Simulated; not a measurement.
# TlBSe3: a short molecular-dynamics run

A trajectory of TlBSe3, a randomly packed cell with 10 atoms that was not relaxed first: 60 steps of 0.5 fs at constant energy, with velocities drawn for 900 K.

Program: an electronic-structure code. Level of theory: DFT PBEsol, plane waves, PAW, scalar-relativistic, no spin polarisation. These are calculated values, not measurements.

### 1 The starting structure

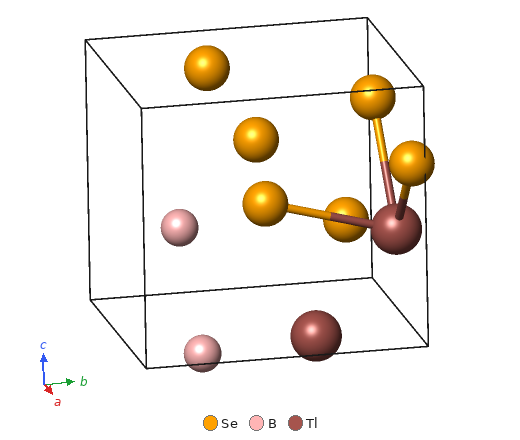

Start, viewed slightly off an axis; selenium orange, boron pink, thallium brown. Each atom of the cell is drawn once.

Coordinates:

```xyz
10
Lattice="6.4291 -0.7983 0.1934 1.6597 6.3699 -0.1499 -0.6764 0.6361 6.0550" Properties=species:S:1:pos:R:3 pbc="T T T"
Se    1.8270    5.6318    1.3389
Se    4.5039    2.8688    2.9389
B     1.2856    1.7468    1.6922
B     5.3620    1.1871    6.1657
Se    1.5333    3.7095    3.5556
Se    7.0200    5.7173    4.0905
Se    3.3903    6.0466    4.6709
Se    2.6752    2.3076    5.8593
Tl    4.8711    5.8794    1.8826
Tl    5.3009    3.9991    6.0772
```

### 2 Molecular dynamics

File input.yaml:

```yaml
crystal:
  lattice:
    - [6.429077, -0.798254, 0.193376]
    - [1.659723, 6.369943, -0.149878]
    - [-0.676383, 0.636089, 6.054992]
  atoms:
    - { symbol: Se, position: [0.084626, 0.870761, 0.239968] }
    - { symbol: Se, position: [0.626532, 0.481227, 0.477264] }
    - { symbol: B, position: [0.160769, 0.266318, 0.280924] }
    - { symbol: B, position: [0.887514, 0.198233, 0.994853] }
    - { symbol: Se, position: [0.160956, 0.543046, 0.595513] }
    - { symbol: Se, position: [0.918208, 0.945746, 0.669642] }
    - { symbol: Se, position: [0.372692, 0.917832, 0.782226] }
    - { symbol: Se, position: [0.43451, 0.320675, 0.961741] }
    - { symbol: Tl, position: [0.543368, 0.959404, 0.317311] }
    - { symbol: Tl, position: [0.76788, 0.624724, 0.994602] }
kpoints:
  mp_grid: { grid: [3, 2, 3] }
magnetization:
  spin_polarized: false
scf:
  occupations: { method: cold, width: 0.15 }
hamiltonian:
  pseudopotentials: { kind: paw }
  xc: pbesol
basis:
  ecutwfc: 420
md:
  timestep: 0.5
  n_steps: 60
  ensemble: nve
  temperature: 900.0
  initial_velocities: maxwell_boltzmann
  seed: 661909
```

Launch:

```
> dft run input.yaml --threads 2 --pin off --max-ram 2560MiB --backend cpu --events-out ev --progress --plain --runs-dir out
```

The program printed, shortened:

```text
Warning: md: disabling space-group detection — thermal motion breaks the input geometry's symmetry, so no spatial operation reduces the k-mesh or symmetrises the density; time reversal is kept, so that k and −k are solved as one point where they differ and the mesh holds both, and exact [...]
Warning: RAYON_NUM_THREADS=2 ignored (pool sized by the plan → 2); use --threads N
[...]
Pseudopotentials: kind: paw
Pseudopotential: Se, paw, valence charge 16, recommended cutoff 420 eV (normal), Se.paw
Pseudopotential: B, paw, valence charge 3, recommended cutoff 420 eV (normal), B.paw
Pseudopotential: Tl, paw, valence charge 13, recommended cutoff 420 eV (normal), Tl.paw
Functional definition: PBEsol
[...]
Crystal: 10 atoms, lattice volume = 257.561 Å³
Basis set: ecut = 420 eV, 5037 PW (Γ), exchange–correlation on 90×90×90 points (8 copies of the dense FFT grid, shifted against one another)
Bands: 77, of which v1, the nominal top of the filled ones, is band 64 counted from 1 (63 counted from 0)
Symmetry: 1 space group operations
k-points: 10 of 18 (time reversal used)
[...]
SCF iter   1: F=—  HF=-55432.527950 eV  |F-HF|=—  |Δ(HF+E_count)|=         —  Δρ=4.95e-3  dr2=1.18e-1  ethr=1.77e-3  ⟨swp⟩=5.9  Hψ=2691  notcnv=0
[...]
md step     0: t =     0.00 fs  T =   900.0 K  F+E_penalty+E_count = -55432.49736927 eV  E_kin = 1.047006 eV  conserved = -55431.45036328 eV  (8 SCF iters)
[...]
md step     3: t =     1.50 fs  T =   883.0 K  F+E_penalty+E_count = -55432.47761907 eV  E_kin = 1.027254 eV  conserved = -55431.45036466 eV  (6 SCF iters)
md step     4: t =     2.00 fs  T =   878.8 K  F+E_penalty+E_count = -55432.47267680 eV  E_kin = 1.022312 eV  conserved = -55431.45036491 eV  (6 SCF iters)
```

### 3 The output, continued

The log, continued, shortened:

```text
md step     5: t =     2.50 fs  T =   875.2 K  F+E_penalty+E_count = -55432.46854635 eV  E_kin = 1.018181 eV  conserved = -55431.45036505 eV  (2 SCF iters)
[...]
md step    19: t =     9.50 fs  T =   900.0 K  F+E_penalty+E_count = -55432.49737858 eV  E_kin = 1.047023 eV  conserved = -55431.45035563 eV  (2 SCF iters)
[...]
md step    33: t =    16.50 fs  T =  1091.9 K  F+E_penalty+E_count = -55432.72060474 eV  E_kin = 1.270288 eV  conserved = -55431.45031719 eV  (3 SCF iters)
[...]
md step    47: t =    23.50 fs  T =  1554.2 K  F+E_penalty+E_count = -55433.25836028 eV  E_kin = 1.808087 eV  conserved = -55431.45027362 eV  (2 SCF iters)
[...]
md step    59: t =    29.50 fs  T =  2221.8 K  F+E_penalty+E_count = -55434.03542136 eV  E_kin = 2.584747 eV  conserved = -55431.45067403 eV  (2 SCF iters)
[...]
Entropy (-TS):   -0.004634 eV (-0.463 meV/atom)
Fermi energy:    6.475007 eV
Step filling:    the computed levels leave a gap of 0.0245 eV = 0.2 smearing widths at the electron count; against every level under it full and every level over it empty, smearing changes F+E_penalty+E_count by -8.733 meV and its σ→0 estimate by -7.188 meV
[...]
--- Forces (eV/Å), atoms counted from 1 ---
  atom   1  Se    -0.23245284     1.93850085     0.03881490
  atom   2  Se    -0.11038010     0.20863488     0.00527267
  atom   3  B     -0.49982278    -0.12760028    -0.86034201
  atom   4  B      1.05333983    -1.08151350     0.86466019
  atom   5  Se     0.30250757    -1.04120776    -0.91483952
  atom   6  Se     0.82589258     0.46982372     0.68704133
  atom   7  Se     0.02597216     0.92422931     0.01823075
  atom   8  Se    -1.15110295    -1.01191382     0.12192310
[...]
--- MD trajectory: 60 steps, t = 0.0 → 30.0 fs ---
  final state: T = 2277.7 K   F+E_penalty+E_count = -55434.10049776 eV   E_kin = 2.649726 eV
  conserved energy: peak-to-peak 4.998e-4 eV (4.998e-5 eV/atom) over 30.0 fs
```

It took 4.4 min on 2 threads of an Arm CPU, shared host; peak memory 0.71 GiB.

### 4 The trajectory

The trajectory, every 4 steps (energies from step 0); msd is the mean square displacement from the start, the centre of mass held:

```csv
time (fs),T (K),potential energy change (meV/atom),total energy change (meV/atom),msd B (Å²),msd Se (Å²),msd Tl (Å²)
0.0,900,0.0,0.00,0.000,0.000,0.000
2.0,879,2.5,0.00,0.001,0.000,0.000
4.0,869,3.6,0.00,0.002,0.000,0.000
6.0,870,3.5,0.00,0.004,0.001,0.000
8.0,883,2.0,0.00,0.006,0.002,0.001
10.0,907,-0.9,0.00,0.008,0.003,0.001
12.0,946,-5.3,0.00,0.011,0.004,0.001
14.0,1000,-11.6,0.00,0.014,0.006,0.002
16.0,1071,-19.9,0.00,0.018,0.008,0.002
18.0,1163,-30.6,0.01,0.023,0.010,0.003
20.0,1280,-44.2,0.01,0.031,0.013,0.003
22.0,1425,-61.0,0.01,0.041,0.016,0.004
24.0,1602,-81.6,0.01,0.055,0.020,0.005
26.0,1811,-105.9,0.00,0.076,0.024,0.005
28.0,2044,-133.1,-0.01,0.104,0.028,0.006
30.0,2278,-160.3,-0.04,0.142,0.033,0.007
```

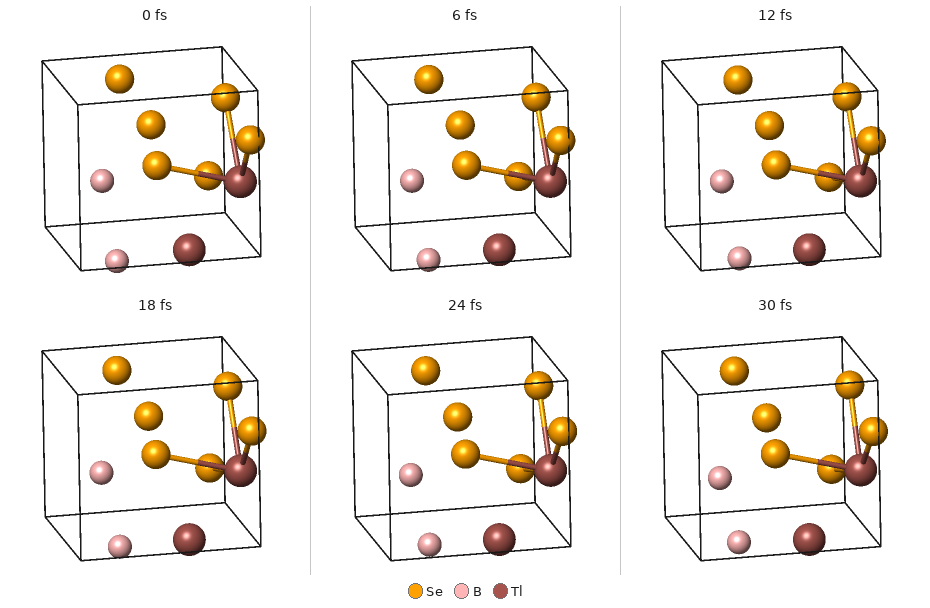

Six frames of the run, seen slightly off an axis. Each atom of the cell is drawn once. Atoms are followed across the cell's faces. Sticks are the contacts of the first frame, kept unless stretched by 40 %.

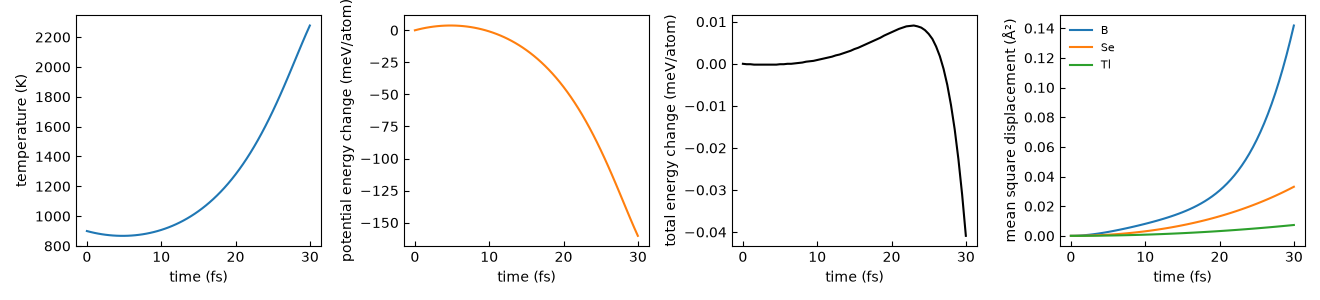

Time series of the run, each on its own scale.

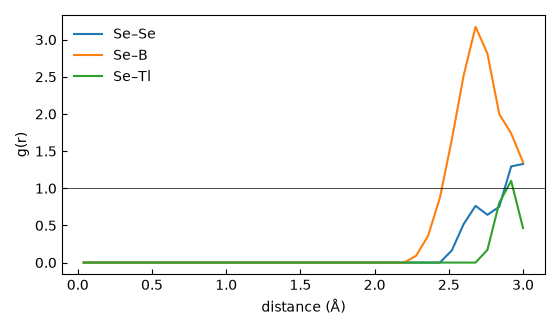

Pair distribution functions over the second half of the run, in bins of 0.08 Å, lightly smoothed, out to 3.0 Å.

First peaks of g(r) (not always the tallest), and, where a minimum follows, the mean number of second-named atoms round a first-named one up to the next minimum:

```csv
pair,peak (Å),height,minimum (Å),neighbours
Se–B,2.68,3.2,-,-
```

### 5 Frames from the trajectory

Extended XYZ, with forces in eV/Å:

```xyz
10
Lattice="6.429 -0.798 0.193 1.660 6.370 -0.150 -0.676 0.636 6.055" Properties=species:S:1:pos:R:3:forces:R:3 pbc="T T T" time_fs=4.0 T=869 dE=0.0364
Se    1.831    5.637    1.319   -0.317    1.365   -0.106
Se    4.502    2.861    2.949   -0.035    0.141   -0.053
B     1.290    1.743    1.700   -0.482   -0.077   -0.981
B     5.345    1.240    6.184    0.446   -0.934    0.449
Se    1.520    3.694    3.546    0.707   -0.685   -0.661
Se    7.008    5.730    4.072    0.780    0.815    0.948
Se    3.402    6.062    4.682   -0.412    0.521    0.160
Se    2.662    2.291    5.848   -0.580   -0.745    0.077
Tl    4.882    5.878    1.894   -0.109   -0.050    0.328
Tl    5.300    4.000    6.079    0.002   -0.351   -0.161
10
Lattice="6.429 -0.798 0.193 1.660 6.370 -0.150 -0.676 0.636 6.055" Properties=species:S:1:pos:R:3:forces:R:3 pbc="T T T" time_fs=7.5 T=878 dE=0.0253
Se    1.834    5.644    1.301   -0.314    1.385   -0.032
Se    4.500    2.855    2.958   -0.035    0.142   -0.049
B     1.288    1.739    1.694   -0.530   -0.057   -0.990
B     5.335    1.276    6.205    0.489   -0.925    0.485
Se    1.509    3.679    3.536    0.658   -0.709   -0.723
Se    6.999    5.742    4.058    0.783    0.737    0.899
Se    3.412    6.076    4.692   -0.359    0.585    0.165
Se    2.650    2.274    5.838   -0.575   -0.790    0.087
Tl    4.892    5.877    1.904   -0.131   -0.045    0.335
Tl    5.299    4.001    6.081    0.013   -0.322   -0.178
10
Lattice="6.429 -0.798 0.193 1.660 6.370 -0.150 -0.676 0.636 6.055" Properties=species:S:1:pos:R:3:forces:R:3 pbc="T T T" time_fs=11.0 T=925 dE=-0.0289
Se    1.836    5.652    1.283   -0.307    1.418    0.028
Se    4.498    2.849    2.967   -0.037    0.147   -0.046
B     1.280    1.735    1.679   -0.603   -0.049   -1.026
B     5.330    1.302    6.232    0.578   -0.924    0.557
Se    1.499    3.664    3.525    0.607   -0.746   -0.779
Se    6.992    5.755    4.045    0.786    0.671    0.856
Se    3.421    6.091    4.703   -0.299    0.658    0.165
Se    2.636    2.257    5.829   -0.594   -0.839    0.096
Tl    4.901    5.876    1.914   -0.155   -0.038    0.344
Tl    5.299    4.002    6.083    0.024   -0.298   -0.196
10
Lattice="6.429 -0.798 0.193 1.660 6.370 -0.150 -0.676 0.636 6.055" Properties=species:S:1:pos:R:3:forces:R:3 pbc="T T T" time_fs=15.0 T=1033 dE=-0.1546
Se    1.839    5.665    1.263   -0.295    1.472    0.082
Se    4.495    2.843    2.977   -0.043    0.158   -0.043
B     1.263    1.729    1.647   -0.724   -0.054   -1.104
B     5.333    1.319    6.269    0.742   -0.931    0.690
Se    1.489    3.645    3.511    0.547   -0.801   -0.837
Se    6.984    5.771    4.031    0.792    0.609    0.814
Se    3.432    6.110    4.715   -0.224    0.750    0.157
Se    2.620    2.236    5.818   -0.648   -0.898    0.105
Tl    4.912    5.875    1.925   -0.185   -0.026    0.354
Tl    5.298    4.003    6.085    0.037   -0.280   -0.218
10
Lattice="6.429 -0.798 0.193 1.660 6.370 -0.150 -0.676 0.636 6.055" Properties=species:S:1:pos:R:3:forces:R:3 pbc="T T T" time_fs=19.0 T=1218 dE=-0.3700
Se    1.840    5.680    1.243   -0.280    1.549    0.119
Se    4.493    2.836    2.987   -0.054    0.175   -0.042
B     1.236    1.722    1.599   -0.881   -0.077   -1.217
B     5.346    1.322    6.317    0.978   -0.939    0.877
Se    1.479    3.624    3.496    0.485   -0.867   -0.884
Se    6.978    5.789    4.020    0.805    0.559    0.775
Se    3.441    6.130    4.728   -0.147    0.842    0.140
Se    2.602    2.213    5.807   -0.738   -0.955    0.112
Tl    4.922    5.874    1.938   -0.218   -0.013    0.362
Tl    5.297    4.003    6.086    0.050   -0.274   -0.242
10
Lattice="6.429 -0.798 0.193 1.660 6.370 -0.150 -0.676 0.636 6.055" Properties=species:S:1:pos:R:3:forces:R:3 pbc="T T T" time_fs=22.5 T=1466 dE=-0.6581
Se    1.841    5.696    1.225   -0.267    1.636    0.132
Se    4.491    2.831    2.996   -0.067    0.190   -0.040
B     1.202    1.715    1.543   -1.021   -0.112   -1.319
B     5.369    1.314    6.369    1.221   -0.942    1.064
Se    1.472    3.604    3.481    0.430   -0.928   -0.911
Se    6.975    5.805    4.010    0.820    0.523    0.743
Se    3.449    6.149    4.739   -0.081    0.904    0.117
Se    2.586    2.191    5.798   -0.847   -0.993    0.117
Tl    4.932    5.872    1.948   -0.248    0.001    0.365
Tl    5.297    4.003    6.088    0.060   -0.279   -0.267
10
Lattice="6.429 -0.798 0.193 1.660 6.370 -0.150 -0.676 0.636 6.055" Properties=species:S:1:pos:R:3:forces:R:3 pbc="T T T" time_fs=26.0 T=1811 dE=-1.0593
Se    1.842    5.715    1.208   -0.254    1.750    0.116
Se    4.488    2.826    3.005   -0.084    0.201   -0.031
B     1.157    1.707    1.472   -1.057   -0.155   -1.331
B     5.406    1.296    6.433    1.399   -0.950    1.185
Se    1.466    3.583    3.465    0.373   -0.986   -0.921
Se    6.972    5.822    4.003    0.833    0.495    0.711
Se    3.457    6.169    4.750   -0.023    0.933    0.080
Se    2.568    2.168    5.789   -0.981   -1.013    0.121
Tl    4.941    5.871    1.959   -0.275    0.016    0.364
Tl    5.296    4.003    6.089    0.069   -0.291   -0.293
10
Lattice="6.429 -0.798 0.193 1.660 6.370 -0.150 -0.676 0.636 6.055" Properties=species:S:1:pos:R:3:forces:R:3 pbc="T T T" time_fs=30.0 T=2278 dE=-1.6031
Se    1.842    5.739    1.188   -0.232    1.939    0.039
Se    4.486    2.821    3.015   -0.110    0.209    0.005
B     1.091    1.695    1.375   -0.500   -0.128   -0.860
B     5.465    1.262    6.521    1.053   -1.082    0.865
Se    1.459    3.557    3.444    0.303   -1.041   -0.915
Se    6.971    5.842    3.995    0.826    0.470    0.687
Se    3.467    6.194    4.763    0.026    0.924    0.018
Se    2.546    2.140    5.780   -1.151   -1.012    0.122
Tl    4.951    5.870    1.972   -0.295    0.034    0.366
Tl    5.296    4.003    6.090    0.081   -0.313   -0.326
```

### 6 Results

| quantity | value |
| --- | --- |
| length | 60 steps of 0.5 fs |
| temperature, first and last step | 900 and 2278 K |
| temperature, second half | mean 1539 K, from 1033 to 2278 K |
| potential energy, second half | -74 meV/atom from the start |
| largest change of the total energy | 0.04 meV/atom |
| mean square displacement, second half | B 0.056, Se 0.018, Tl 0.004 Å² |

In words: The temperature starts at 900 K and averages 1539 K in the second half, where it still rises, from 1033 to 2278 K; the start was no minimum (force components up to 1.4 eV/Å), and the potential energy that it sheds (74 meV/atom) turns into motion. The total energy strays from its start by at most 0.04 meV/atom, under 0.1 % of the mean kinetic energy, so a step of 0.5 fs is short enough over this time. Over the second half B atoms stand 0.2 Å (root mean square) from where they began, and the farthest move is 0.4 Å. 30 fs on 10 atoms is far too short and small for converged averages. The k-mesh is coarse.
